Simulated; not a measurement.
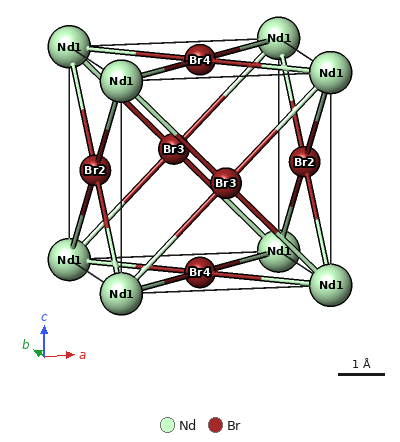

Fig. 1: The input geometry (ball-and-stick view of the cell of the calculation, seen slightly off an axis; atoms are numbered from 1 in the order of the input). An atom can appear more than once, as a periodic image.

## Density-of-states calculation of NdBr3

NdBr3 (4 atoms in the cell), computed with DFT PBE, scalar-relativistic, plane waves, PAW; 4f electrons in the core of a trivalent norm-conserving potential, no spin polarisation.

The structure was made by a generator, so it may or may not be a known phase. Figures and captions count atoms from 1; the log counts them from 0 in places.

## The input
```yaml
crystal:
  lattice:
    - [4.7678031951, 0.0, 0.0]
    - [0.0, 4.7678031951, 0.0]
    - [0.0, 0.0, 4.7678031951]
  atoms:
    - { symbol: Nd, position: [0.0, 0.0, 0.0] }
    - { symbol: Br, position: [0.0, 0.5, 0.5] }
    - { symbol: Br, position: [0.5, 0.0, 0.5] }
    - { symbol: Br, position: [0.5, 0.5, 0.0] }
basis:
  ecutwfc: 660
kpoints:
  mp_grid: { grid: [8, 8, 8] }
hamiltonian:
  xc: pbe
  pseudopotentials:
    kind: paw
    paw: { Nd: "pseudopotentials/pbe/nc/lanthanide_3plus/Nd.nc.paw" }
scf:
  occupations: { method: gaussian, width: 0.02 }
  n_extra_bands: 10
output:
  forces: true
  stress: true
  eigenvalues: true
  populations: true
  dos: { projected: true, de: 0.02, nscf_kmesh: { grid: [12, 12, 12] } }
  bader: false
  write_density: true
  write_potential: true
  elf: true
  volumetric_format: npy
```

Run on 1 thread of Arm Neoverse V1, 24 GiB of memory available, shared host.

Command:
```bash
dft run input.yaml --threads 1 --pin off --max-ram 2560MiB --backend cpu --events-out ev --progress --plain --runs-dir out
```

## The program's output
```
Nd: read from a norm-conserving record beside PAW files; such a site has no one-centre terms, and under a hybrid no exact exchange with its core (scaled_semilocal), whatever hamiltonian.pseudopotentials.frozen_core_exchange says
scf.n_extra_bands = 10 over 16 filled bands (N_el = 32.0): the run solves 26 bands
Engine: dft, aarch64-unknown-linux-gnu
Pseudopotentials: kind: paw
Pseudopotential: Nd, nc, valence charge 11, recommended cutoff 653.07327 eV (normal), [file]
Pseudopotential: Br, paw, valence charge 7, recommended cutoff 420 eV (normal), Br.paw
Functional definition: PBE
  parameter kappa = 0.804
  parameter beta = 0.06672455060314922
  exchange = pbe_x(kappa = kappa, mu = beta*pi^2/3)
  correlation = pbe_c(beta = beta)
Crystal: 4 atoms, lattice volume = 108.381 Å³
Basis set: ecut = 660 eV, 4139 PW (Γ), exchange–correlation on 80×80×80 points (8 copies of the dense FFT grid, shifted against one another)
Bands: 26, of which v1, the nominal top of the filled ones, is band 16 counted from 1 (15 counted from 0)
Symmetry: 48 space group operations
Space group: Pm-3m (ITA 221), of the structure as read, at distance tolerance 4.8e-5 Å
k-points: 35 of 512
Non-local potential: Nd, projectors of the file, l = 0: 2, l = 1: 2, l = 2: 2, l = 3: 1
Non-local potential: Br, projectors of the file, l = 0: 2, l = 1: 2, l = 2: 2
PAW form: soft (Blöchl's): semilocal exchange-correlation on the pseudo side does not see the compensation charge
PAW one-centre angular grid: Br, 110 points (default); XC on 64 Gauss nodes
Initial density: superposition of atomic densities (chi_scale 0.1, normalization cell, long waves kept (reshape's long-wave potential 0.00 eV rms))
Initial wavefunctions: pseudopotential atomic-orbital guess
Functional: x = pbe(κ = 0.804, μ = 0.2195149727645171), c = pbe(β = 0.06672455060314922)
SCF iter   1: F=—  HF=-9394.882633 eV  |F-HF|=—  |Δ(HF+E_count)|=         —  Δρ=2.74e-2  dr2=1.59e0  ethr=3.10e-3  ⟨swp⟩=7.4  Hψ=4790  notcnv=0
preconditioner: auto → Kerker (q_TF=auto, 2.226 Å⁻¹)  [metal: Δε(μ)=0.022 eV  Ē_g=9.636 eV  σ=0.020 eV  W_gap=0.50  n_scr=18 (ndim 8)  ℏωp=17.5 eV  f_vac=0.000  D(μ)=2.34/eV (n_scr^D=18)]
SCF iter   2: F=—  HF=-9394.562864 eV  |F-HF|=—  |Δ(HF+E_count)|=   3.20e-1  Δρ=1.20e-2  dr2=2.56e-1  ethr=3.10e-3  ⟨swp⟩=2.2  Hψ=1389  notcnv=0  defer=130
preconditioner: auto → Resta (q_TF=auto, 2.226 Å⁻¹)  ε∞=4.1  [insulator: Δε(μ)=0.029 eV  Ē_g=9.976 eV  σ=0.020 eV  W_gap=0.68  n_scr=18 (ndim 8)  ℏωp=17.5 eV  f_vac=0.000  D(μ)=0.38/eV (n_scr^D=0)  ε∞_Penn≈4.1]
SCF iter   3: F=—  HF=-9394.498134 eV  |F-HF|=—  |Δ(HF+E_count)|=   6.47e-2  Δρ=2.89e-3  dr2=1.69e-2  ethr=8.01e-4  ⟨swp⟩=3.0  Hψ=1634  notcnv=0  defer=149
SCF iter   4: F=—  HF=-9394.496527 eV  |F-HF|=—  |Δ(HF+E_count)|=   1.61e-3  Δρ=6.70e-4  dr2=5.45e-4  ethr=5.28e-5  ⟨swp⟩=3.0  Hψ=1679  notcnv=0  defer=149
SCF iter   5: F=—  HF=-9394.496857 eV  |F-HF|=—  |Δ(HF+E_count)|=   3.29e-4  Δρ=1.32e-4  dr2=3.56e-5  ethr=1.70e-6  ⟨swp⟩=2.0  Hψ=1296  notcnv=0  defer=149
SCF iter   6: F=—  HF=-9394.496863 eV  |F-HF|=—  |Δ(HF+E_count)|=   6.57e-6  Δρ=2.89e-5  dr2=6.86e-7  ethr=1.11e-7  ⟨swp⟩=2.5  Hψ=1501  notcnv=0  defer=149
SCF iter   7: F=-9394.496864 eV  HF=-9394.496864 eV  |F-HF|=2.94e-9  |Δ(HF+E_count)|=   5.41e-7  Δρ=5.04e-6  dr2=3.95e-8  ethr=3.13e-10  ⟨swp⟩=17.0  Hψ=7928  notcnv=0
SCF 1 converged in 7 iterations: F = -9394.496864 eV  dr2 = 3.95e-8
  greatest PAW one-centre occupation: 0.918 electrons in one spin orbital (limit 2), on the Br atom at site 3 (counted from 0), in its partial waves of l = 0
NSCF: frozen V_eff on 84 k-points
SCF converged after 7 iterations
Free energy (F): -9394.496864 eV
Harris-Foulkes:  -9394.496864 eV  (|F-HF|=2.94e-9)
Internal energy: -9394.496864 eV  (E = F + TS)
E sigma→0 (E₀):  -9394.496864 eV
Fermi energy:    7.708439 eV
--- Per-component energies (eV) ---
  E_band       = -97.699653
  E_kinetic    = 636.210373
  E_local      = -914.457729  (includes V_loc(G=0)·N_el)
  E_nonlocal   = 263.637969
  E_hartree    = 220.712029
  E_xc         = -1047.023424
  E_vxc        = -489.351712  (∫ρ·V_xc dr)
  E_paw        = -6740.284465  (= ΣΔE_a)
  E_vpaw       = -35.161739  (= ΣTr[D̂ρ^β])
  E_aug_tail   = -0.000000  (compensation charges beyond the density's cutoff)
  E_ewald      = -1813.291617
  E_smearing   = -0.000000  (= −TS)
  E_closure    = 0.000000  (closes the sum)
  Σ components = -9394.496864   (vs F -9394.496864, Δ=0.00e0)
--- Forces (eV/Å), atoms counted from 1 ---
  atom   1  Nd    -0.00000000     0.00000000     0.00000000
  atom   2  Br     0.00000000    -0.00000000    -0.00000000
  atom   3  Br    -0.00000000    -0.00000000     0.00000000
  atom   4  Br     0.00000000    -0.00000000    -0.00000000
  max |Σ_I F_I| component: 1.21e-29 eV/Å
--- Stress (GPa, compression-positive) ---
       -0.026185       0.000000      -0.000000
        0.000000      -0.026185       0.000000
       -0.000000       0.000000      -0.026185
  P = ⅓ Tr σ = -0.0262 GPa (-0.262 kbar)
--- Band table (eV; the first three rows and the last of 35) ---
  k-point 0: bands = ["-32.3775", "-13.2552", "-13.2552", "-13.2552", "-7.8294", "-6.3498", "-6.3498", "3.3574", "3.3574", "3.3574", "5.3458", "5.3458", "5.3458", "7.1989", "7.1989", "7.1989", "7.9079", "7.9079", "8.6987", "8.6987", "8.6987", "9.1486", "14.2756", "16.5465", "16.5465", "16.5465"]
  k-point 1: bands = ["-32.3774", "-13.2647", "-13.2544", "-13.2544", "-7.7748", "-6.4020", "-6.3434", "3.3788", "3.3788", "3.3805", "5.0713", "5.2156", "5.2156", "6.8669", "7.1112", "7.1112", "8.0648", "8.3168", "8.7198", "8.9992", "8.9992", "9.5389", "14.5679", "16.3209", "16.3731", "16.6897"]
  k-point 2: bands = ["-32.3770", "-13.2875", "-13.2525", "-13.2525", "-7.6219", "-6.5496", "-6.3277", "3.4289", "3.4289", "3.4607", "4.5885", "4.9641", "4.9641", "6.2578", "6.9045", "6.9045", "8.4557", "8.7719", "9.1521", "9.7179", "9.7179", "10.3924", "15.0469", "15.3555", "15.8607", "16.6812"]
  k-point 34: bands = ["-32.3745", "-13.2855", "-13.2855", "-13.2855", "-6.8343", "-6.8343", "-6.8343", "2.7437", "2.9710", "2.9710", "2.9710", "6.7541", "6.7541", "6.7541", "7.5090", "7.5090", "9.1004", "9.1004", "9.1004", "9.5917", "9.6058", "9.6058", "16.6850", "16.6850", "16.6850", "17.3256"]
--- Löwdin populations: 4 sites ---
  site symbol       q [e]
     0     Nd     10.0688
     1     Br      7.2665
     2     Br      7.2665
     3     Br      7.2665
  spilling = 0.004117 (of n_electrons = 32.000000)
```

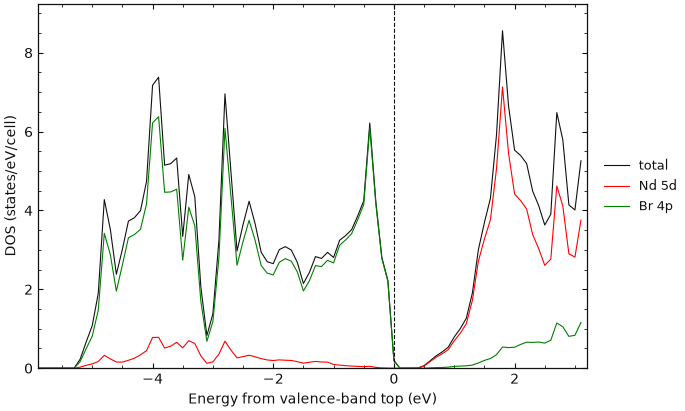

Fig. 2: Density of states (projected on Löwdin-orthogonalised atomic shells), with energies from the valence-band top. There is a gap of 0.40 eV on the k-point mesh.

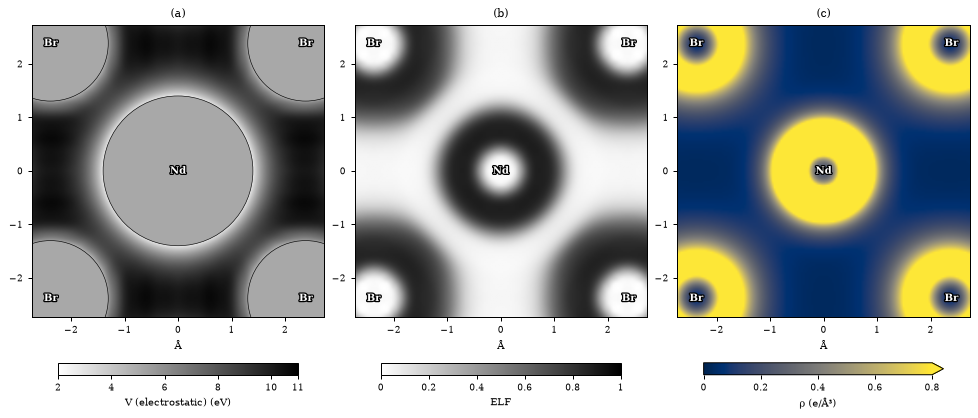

Fig. 3: (a) electrostatic potential (local pseudopotential plus Hartree) felt by an electron; (b) ELF; (c) valence pseudo-density on the (100) plane of the conventional cell. Grey discs, where drawn, cover atomic cores. Nd–Br (3.37 Å): the density is about 0.11 e/Å³ at the midpoint; the ELF peaks at about 0.85 in the valence shell of Br, 0.9 Å from its nucleus, and drops to about 0.10 between the two atoms, which marks ionic bonding with no shared pair. Away from the nuclei the density in this plane falls to 0.03 e/Å³ at its lowest. The strong features right at Nd lie inside the PAW spheres (semicore, d or f shells) and say nothing about bonding. Outside the cores the potential energy rises away from the atoms and is highest about 1.8 Å from the nearest atoms; outside the discs it spans about 8 eV, and its zero is arbitrary. In a PAW calculation such maps are meaningful between the atoms, not at the nuclei.

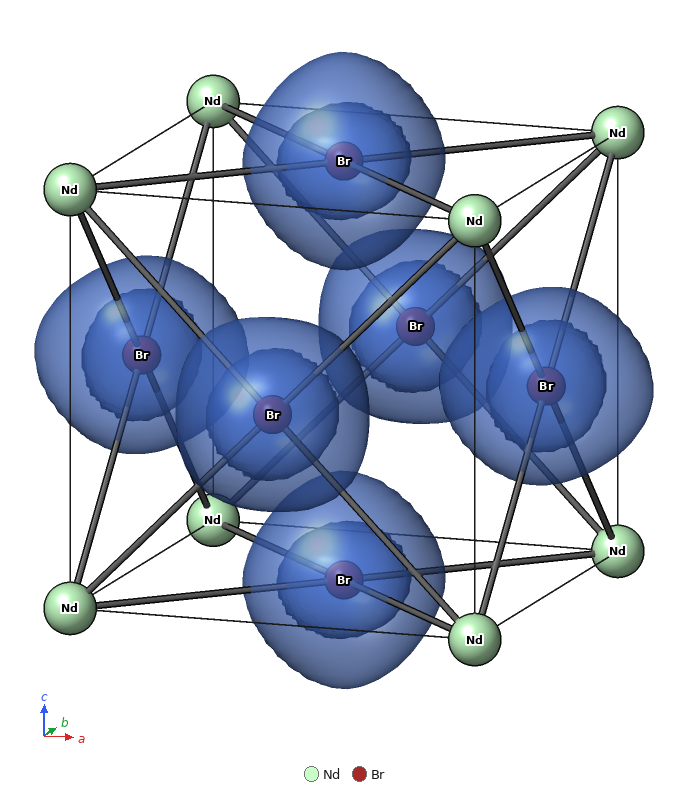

Fig. 4: Isosurface of the electron localisation function at 0.8 (blue), seen slightly off an axis. Core shells and regions of very low density are left out. Sticks mark near contacts. The outline is the cell set on symmetry axes. Along the contacts the grid gives the following. Nd–Br (3.37 Å): the ELF peaks at about 0.85 in the valence shell of Br, 0.9 Å from its nucleus, and drops to about 0.10 between the two atoms, as expected for ionic bonding with no shared pair.

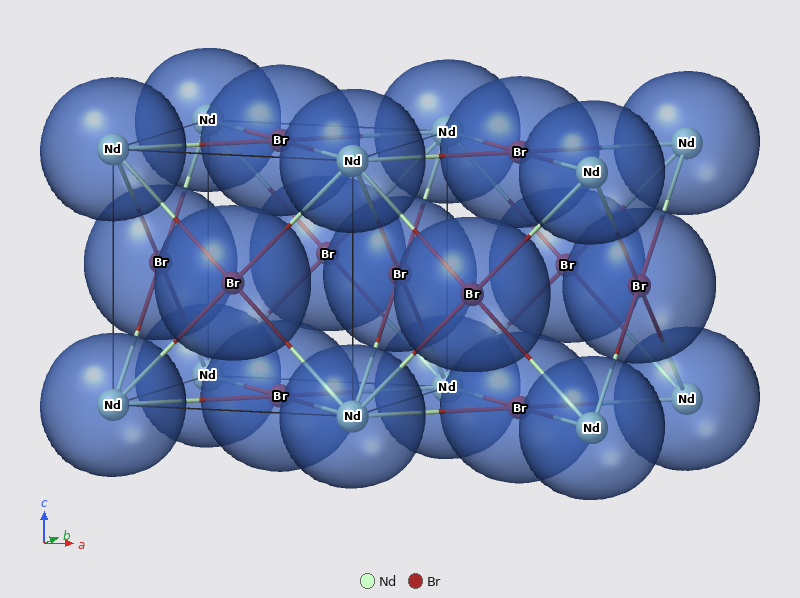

Fig. 5: Isosurface of the valence pseudo-density at 0.15 e/Å³ (blue), seen slightly off an axis. Sticks mark near contacts. The outline is the cell set on symmetry axes. At this value the density breaks into separate islands; it holds about 85 % of the electrons treated as valence (semicore included). It is pinched off along the Nd–Br (3.37 Å) contacts. On the grid the lowest density along these lines, outside the cores, is 0.11 e/Å³ (Nd–Br, 3.37 Å).

## Summary

```csv
quantity,value
outcome,converged
space group (tolerance 0.01 Å),Pm-3m (221)
electrons treated,32
free energy,−9394.4969 eV
Fermi energy,7.708 eV
gap on the k-point mesh,0.40 eV
pressure,−0.03 GPa
largest force (length of the vector),under 0.001 eV/Å
wall time,31 s
peak memory,0.5 GiB
```
